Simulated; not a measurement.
# Wurtzite SiC, size series (300 atoms) under strain, part 3 of 3

How stiff is wurtzite SiC, size series (300 atoms), and how do its levels respond to strain?

Kohn-Sham DFT, PBE, PAW (set soft_2), plane waves.

The cell: 150 Si and 150 C. The Brillouin zone is sampled at Γ only.

So far. Step 9 (Volume -10 %): The relaxation converged after 2 steps, 0 eV below its start, with a largest force component of 0.016 eV/Å. Step 9 (Volume -10 %): Volume -10 %: the energy stands 24.9 eV above that of the reference, at a pressure of 27.6 GPa.

**10. Stretched by 1 % along x**

The relaxed cell is strained along x alone, which gives the stiffness along x and its coupling to y and z.

input.yaml

```yaml
crystal:
  lattice:
    - [15.6186, 0.0, 0.0]
    - [-7.8093, 13.39218, 0.0]
    - [0.0, 0.0, 15.21653]
  atoms:
    [... the 300 atom lines of step 4 ...]
kpoints:
  mp_grid: { grid: [1, 1, 1] }
hamiltonian:
  xc: pbe
scf:
  occupations: { method: fixed }
output:
  forces: true
  eigenvalues: true
  stress: true
relax:
  f_tol: 0.05
  max_steps: 70
```

Launch:

```sh
$ dft run input.yaml --threads 4 --pin off --max-ram 8192MiB --backend cpu --events-out ev --progress --plain --runs-dir out
```

Numbers of over 12 decimals in the logs are rounded to 6 here.

What it wrote:

```text
[...]
Crystal: 300 atoms, lattice volume = 3182.797 Å³
Basis set: ecut = 420 eV, 62181 PW (Γ), exchange–correlation on 216×216×216 points (8 copies of the dense FFT grid, shifted against one another)
Bands: 900, of which v1, the nominal top of the filled ones, is band 600 counted from 1 (599 counted from 0)
Symmetry: 1 space group operations
[...]
k-points: 1
[...]
SCF iter   1: F=—  HF=-133069.479961 eV  |F-HF|=—  |Δ(HF+E_count)|=         —  Δρ=1.93e-3  dr2=9.96e-2  ethr=1.77e-3  ⟨swp⟩=5.0  Hψ=3429  notcnv=0  defer=298
[...]
SCF iter   5: F=-133069.495269 eV  HF=-133069.495268 eV  |F-HF|=1.03e-6  |Δ(HF+E_count)|=   1.35e-5  Δρ=8.51e-6  dr2=2.18e-6  ethr=1.66e-9  ⟨swp⟩=2.0  Hψ=1224  notcnv=0  defer=298
SCF iter   6: F=-133069.495269 eV  HF=-133069.495269 eV  |F-HF|=4.48e-8  |Δ(HF+E_count)|=   1.58e-6  Δρ=2.11e-6  dr2=1.66e-7  ethr=1.82e-10  ⟨swp⟩=10.0  Hψ=5201  notcnv=0
SCF 1 converged in 6 iterations: F = -133069.495269 eV  dr2 = 1.66e-7
[...]
relax step   1: F+E_penalty+E_count = -133069.49526926 eV  Δ(F+E_penalty+E_count) = +0.000e0 eV  max|allowed force component| = 8.490e-2 eV/Å  Δτ_max = 0.0000 Å  (6 SCF iters, dr2 threshold 6.25e-5 eV, accepted)
[...]
relax step   2: F+E_penalty+E_count = -133069.51731965 eV  Δ(F+E_penalty+E_count) = -2.205e-2 eV  max|allowed force component| = 5.085e-2 eV/Å  Δτ_max = 0.0024 Å  (5 SCF iters, accepted)
[...]
relax step   3: F+E_penalty+E_count = -133069.53132282 eV  Δ(F+E_penalty+E_count) = -1.400e-2 eV  max|allowed force component| = 4.415e-4 eV/Å  Δτ_max = 0.0023 Å  (5 SCF iters, accepted)
SCF converged after 5 iterations
Free energy (F): -133069.531323 eV
[...]
Internal energy: -133069.531323 eV  (E = F + TS)
E sigma→0 (E₀):  -133069.531323 eV
Fermi energy:    9.346565 eV
[...]
Σ components = -133069.531323   (vs F -133069.531323, Δ=0.00e0)
--- Forces (eV/Å), atoms counted from 1 ---
  atom   1  Si    -0.00007635    -0.00030839     0.00005752
  atom   2  C     -0.00002913     0.00028798    -0.00010718
  atom   3  Si    -0.00007228     0.00030068    -0.00013690
  atom   4  C     -0.00001007    -0.00032983    -0.00008304
[...]
atom 300  C     -0.00000956    -0.00029814     0.00000624
  max |Σ_I F_I| component: 2.01e-4 eV/Å
--- Stress (GPa, compression-positive) ---
       -4.808842      -0.000001      -0.000002
       -0.000001      -1.005293       0.000003
       -0.000002       0.000003      -0.483009
  P = ⅓ Tr σ = -2.0990 GPa (-20.990 kbar)
--- Band table (eV) ---
[...]
--- Relaxed structure (3 steps of the walk, 3 accepted, 0 SCFs on fresh bases) ---
  F+E_penalty+E_count = -133069.53132282 eV   max|allowed force component| = 4.415e-4 eV/Å
  atoms:
    - { symbol: Si, position: [0.999433, 0.999796, 0.00046248] }
    - { symbol: C, position: [0.066272, 0.133475, 0.041608] }
    - { symbol: Si, position: [0.066118, 0.133167, 0.167130] }
    - { symbol: C, position: [0.999279, 0.999489, 0.208274] }
[...]
- { symbol: C, position: [0.799279, 0.799488, 0.874940] }
```

Elapsed: 7.8 min, on 4 threads of Arm Neoverse V2, shared host; peak memory 5.3 GiB; 30 min of CPU time.

The relaxation converged after 3 steps, 0.0361 eV below its start, with a largest force component of 4.4e-4 eV/Å.

Stretched by 1 % along x: the energy stands 0.483 eV above that of the reference, at a pressure of -2.10 GPa.

**11. Compressed by 1 % along x**

The relaxed cell is strained along x alone, which gives the stiffness along x and its coupling to y and z.

input.yaml, as its differences from that of step 10:

```diff
@@ -2,4 +2,4 @@
   lattice:
-    - [15.6186, 0.0, 0.0]
-    - [-7.8093, 13.39218, 0.0]
+    - [15.30932, 0.0, 0.0]
+    - [-7.65466, 13.39218, 0.0]
     - [0.0, 0.0, 15.21653]
```

What it wrote:

```text
[...]
Crystal: 300 atoms, lattice volume = 3119.772 Å³
Basis set: ecut = 420 eV, 61015 PW (Γ), exchange–correlation on 216×216×216 points (8 copies of the dense FFT grid, shifted against one another)
Bands: 900, of which v1, the nominal top of the filled ones, is band 600 counted from 1 (599 counted from 0)
Symmetry: 1 space group operations
[...]
k-points: 1
[...]
SCF iter   1: F=—  HF=-133069.459968 eV  |F-HF|=—  |Δ(HF+E_count)|=         —  Δρ=1.89e-3  dr2=8.86e-2  ethr=1.77e-3  ⟨swp⟩=5.0  Hψ=3437  notcnv=0  defer=290
[...]
SCF iter   5: F=-133069.475101 eV  HF=-133069.475100 eV  |F-HF|=8.53e-7  |Δ(HF+E_count)|=   1.13e-5  Δρ=8.16e-6  dr2=1.86e-6  ethr=1.49e-9  ⟨swp⟩=2.0  Hψ=1224  notcnv=0  defer=296
SCF iter   6: F=-133069.475101 eV  HF=-133069.475101 eV  |F-HF|=2.91e-8  |Δ(HF+E_count)|=   1.31e-6  Δρ=1.83e-6  dr2=1.22e-7  ethr=1.55e-10  ⟨swp⟩=11.0  Hψ=5312  notcnv=0
SCF 1 converged in 6 iterations: F = -133069.475101 eV  dr2 = 1.22e-7
[...]
relax step   1: F+E_penalty+E_count = -133069.47510112 eV  Δ(F+E_penalty+E_count) = +0.000e0 eV  max|allowed force component| = 9.453e-2 eV/Å  Δτ_max = 0.0000 Å  (6 SCF iters, dr2 threshold 6.25e-5 eV, accepted)
[...]
relax step   2: F+E_penalty+E_count = -133069.50181108 eV  Δ(F+E_penalty+E_count) = -2.671e-2 eV  max|allowed force component| = 5.733e-2 eV/Å  Δτ_max = 0.0024 Å  (5 SCF iters, accepted)
[...]
relax step   3: F+E_penalty+E_count = -133069.51927522 eV  Δ(F+E_penalty+E_count) = -1.746e-2 eV  max|allowed force component| = 9.929e-4 eV/Å  Δτ_max = 0.0024 Å  (5 SCF iters, accepted)
SCF converged after 5 iterations
Free energy (F): -133069.519275 eV
[...]
Internal energy: -133069.519275 eV  (E = F + TS)
E sigma→0 (E₀):  -133069.519275 eV
Fermi energy:    9.627416 eV
[...]
Σ components = -133069.519275   (vs F -133069.519275, Δ=0.00e0)
--- Forces (eV/Å), atoms counted from 1 ---
  atom   1  Si     0.00024699     0.00012097    -0.00023224
  atom   2  C      0.00005776     0.00000006     0.00040584
  atom   3  Si     0.00006482     0.00002344     0.00043871
  atom   4  C      0.00005252    -0.00004637     0.00029229
[...]
atom 300  C     -0.00012087     0.00012229    -0.00001877
  max |Σ_I F_I| component: 1.29e-3 eV/Å
--- Stress (GPa, compression-positive) ---
        5.061205       0.000001      -0.000002
        0.000001       1.050049       0.000003
       -0.000002       0.000003       0.515642
  P = ⅓ Tr σ = 2.2090 GPa (22.090 kbar)
--- Band table (eV) ---
[...]
--- Relaxed structure (3 steps of the walk, 3 accepted, 0 SCFs on fresh bases) ---
  F+E_penalty+E_count = -133069.51927522 eV   max|allowed force component| = 9.929e-4 eV/Å
  atoms:
    - { symbol: Si, position: [0.999456, 0.999844, 0.000290955] }
    - { symbol: C, position: [0.065940, 0.132811, 0.041778] }
    - { symbol: Si, position: [0.066093, 0.133116, 0.166955] }
    - { symbol: C, position: [0.999609, 1.000149, 0.208446] }
[...]
- { symbol: C, position: [0.799610, 0.800150, 0.875114] }
```

Elapsed: 5.8 min, on 4 threads; peak memory 5.4 GiB.

The relaxation converged after 3 steps, 0.0442 eV below its start, with a largest force component of 9.9e-4 eV/Å.

Compressed by 1 % along x: the energy stands 0.495 eV above that of the reference, at a pressure of 2.21 GPa.

**12. Sheared by 2 % in xy**

A shear of the relaxed cell gives the modulus that volume changes can't reach.

input.yaml, the sections that differ from step 11:

```yaml
crystal:
  lattice:
    - [15.46396, 0.15464, 0.0]
    - [-7.59806, 13.31486, 0.0]
    - [0.0, 0.0, 15.21653]
  atoms:
    [... the 300 atom lines of step 4 ...]
# kpoints, hamiltonian, scf, output, relax: as in step 11
```

What it wrote:

```text
[...]
Crystal: 300 atoms, lattice volume = 3150.969 Å³
Basis set: ecut = 420 eV, 61587 PW (Γ), exchange–correlation on 216×216×216 points (8 copies of the dense FFT grid, shifted against one another)
Bands: 900, of which v1, the nominal top of the filled ones, is band 600 counted from 1 (599 counted from 0)
Symmetry: 1 space group operations
[...]
k-points: 1
[...]
SCF iter   1: F=—  HF=-133069.102170 eV  |F-HF|=—  |Δ(HF+E_count)|=         —  Δρ=1.89e-3  dr2=9.16e-2  ethr=1.77e-3  ⟨swp⟩=5.0  Hψ=3425  notcnv=0  defer=298
[...]
SCF iter   6: F=-133069.117433 eV  HF=-133069.117433 eV  |F-HF|=2.50e-8  |Δ(HF+E_count)|=   1.64e-6  Δρ=2.05e-6  dr2=1.53e-7  ethr=1.98e-10  ⟨swp⟩=11.0  Hψ=5290  notcnv=0
SCF 1 converged in 6 iterations: F = -133069.117433 eV  dr2 = 1.53e-7
[...]
relax step   1: F+E_penalty+E_count = -133069.11743280 eV  Δ(F+E_penalty+E_count) = +0.000e0 eV  max|allowed force component| = 1.763e-1 eV/Å  Δτ_max = 0.0000 Å  (6 SCF iters, dr2 threshold 6.25e-5 eV, accepted)
[...]
relax step   2: F+E_penalty+E_count = -133069.19345236 eV  Δ(F+E_penalty+E_count) = -7.602e-2 eV  max|allowed force component| = 1.066e-1 eV/Å  Δτ_max = 0.0046 Å  (5 SCF iters, accepted)
[...]
relax step   3: F+E_penalty+E_count = -133069.24119374 eV  Δ(F+E_penalty+E_count) = -4.774e-2 eV  max|allowed force component| = 9.158e-4 eV/Å  Δτ_max = 0.0042 Å  (5 SCF iters, accepted)
SCF converged after 5 iterations
Free energy (F): -133069.241194 eV
[...]
Internal energy: -133069.241194 eV  (E = F + TS)
E sigma→0 (E₀):  -133069.241194 eV
Fermi energy:    9.529863 eV
[...]
--- Forces (eV/Å), atoms counted from 1 ---
  atom   1  Si     0.00027073     0.00009436    -0.00021145
  atom   2  C      0.00044187     0.00002743     0.00038043
  atom   3  Si     0.00009516     0.00001557     0.00040301
  atom   4  C     -0.00031561    -0.00006873     0.00011118
  atom   5  Si     0.00005226    -0.00007106    -0.00055916
  atom   6  C      0.00044957    -0.00022755     0.00004690
  atom   7  Si     0.00014881     0.00008525    -0.00022458
  atom   8  C     -0.00044760     0.00007566     0.00023375
  atom   9  Si    -0.00021082     0.00005592     0.00036516
  atom  10  C      0.00046566    -0.00012090     0.00031964
  atom  11  Si    -0.00006471     0.00030031    -0.00046491
  atom  12  C     -0.00033661     0.00004814    -0.00013320
  atom  13  Si     0.00002510     0.00002084    -0.00038231
  atom  14  C      0.00017713     0.00006863     0.00006342
[...]
atom 299  Si     0.00010811     0.00017566    -0.00061484
  atom 300  C     -0.00050400     0.00011368    -0.00005164
  max |Σ_I F_I| component: 5.57e-4 eV/Å
--- Stress (GPa, compression-positive) ---
       -0.029928      -3.904877      -0.000002
       -3.904877       0.108525       0.000004
       -0.000002       0.000004      -0.015293
  P = ⅓ Tr σ = 0.0211 GPa (0.211 kbar)
--- Band table (eV) ---
[...]
--- Relaxed structure (3 steps of the walk, 3 accepted, 0 SCFs on fresh bases) ---
  F+E_penalty+E_count = -133069.24119374 eV   max|allowed force component| = 9.158e-4 eV/Å
  atoms:
    - { symbol: Si, position: [0.999396, 0.999815, 0.000377894] }
    - { symbol: C, position: [0.066670, 0.133127, 0.041692] }
    - { symbol: Si, position: [0.066152, 0.133145, 0.167042] }
    - { symbol: C, position: [0.998879, 0.999834, 0.208359] }
[...]
- { symbol: C, position: [0.798879, 0.799834, 0.875027] }
```

Wall time 5.7 min (4 threads); peak memory 5.4 GiB.

The relaxation converged after 3 steps, 0.124 eV below its start, with a largest force component of 9.2e-4 eV/Å.

Sheared by 2 % in xy: the energy stands 0.773 eV above that of the reference, at a pressure of 0.0211 GPa.

**13. Pressure against volume**

Atoms are relaxed at each volume, in the scaled cell.

| volume change (%) | volume (Å³/atom) | energy change (meV/atom) | pressure (GPa) | largest move on relaxing (Å) | bonds | gap (eV) |
| --- | --- | --- | --- | --- | --- | --- |
| -10 | 9.454 | 83.09 | 27.60 | 0.00 | 600 | 2.80 |
| -6 | 9.874 | 27.92 | 14.91 | 0.00 | 600 | 2.85 |
| -3 | 10.189 | 6.62 | 6.91 | 0.00 | 600 | 2.88 |
| +0 | 10.504 | 0.00 | 0.00 | - | 600 | 2.92 |
| +3 | 10.819 | 6.01 | -5.96 | 0.00 | 600 | 2.90 |
| +6 | 11.135 | 22.91 | -11.08 | 0.00 | 600 | 2.84 |

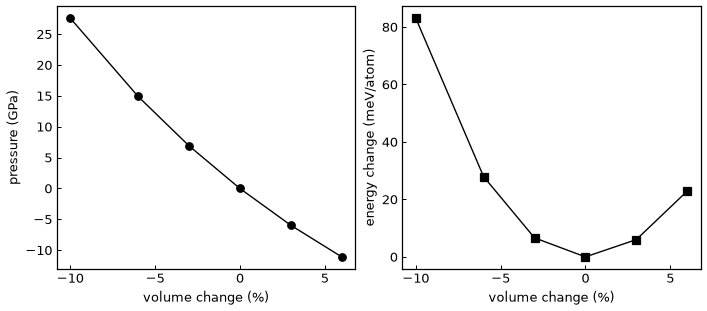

Pressure and energy against volume.

**14. Uniaxial strain and shear**

Stress (GPa, compression positive) less that of the relaxed cell, atoms relaxed:

| strain | xx | yy | zz | xy | energy change (meV/atom) |
| --- | --- | --- | --- | --- | --- |
| stretched by 1 % along x | -4.810 | -1.000 | -0.489 | -0.001 | 1.61 |
| compressed by 1 % along x | 5.060 | 1.055 | 0.510 | -0.001 | 1.65 |
| sheared by 2 % in xy | -0.031 | 0.114 | -0.021 | -3.906 | 2.58 |

**15. Outcome**

The bulk modulus, from the slope of pressure against ln V over the three points nearest the relaxed volume, is 214 GPa; a quadratic over all points gives a pressure derivative of about 4.2. The gap goes from 2.80 eV at the smallest volume to 2.84 eV at the largest, not monotonically (lowest 2.80, highest 2.92 eV), on the run's k-points. In the Cartesian axes of the cell, finite differences give C11 = 494, C12 = 103, C13 = 49.9 and C66 = 195 GPa (the shear of 2 % is the engineering strain, εxy = 0.01).

**Limits.** Strains are finite and relaxations stop at the force tolerance of the input, which can leave moduli too stiff; they are those of a static cell at zero temperature. Volumes are changed with the cell's shape held, so in an anisotropic solid the modulus lies over the one under free hydrostatic load. The program notes that the SCF threshold of the relaxations is loose for the stress.

The DFT runs together took 45 min of wall time.

[Logs are printed without paths, hosts, clocks, repeated set-up lines and the standing remarks that a program may print on its own settings, such as how far it seeks lower states.]

[Hosts, paths, dates, database ids (printed as entryN), source tags and the programs' standing remarks are cut or masked in the printed files.]
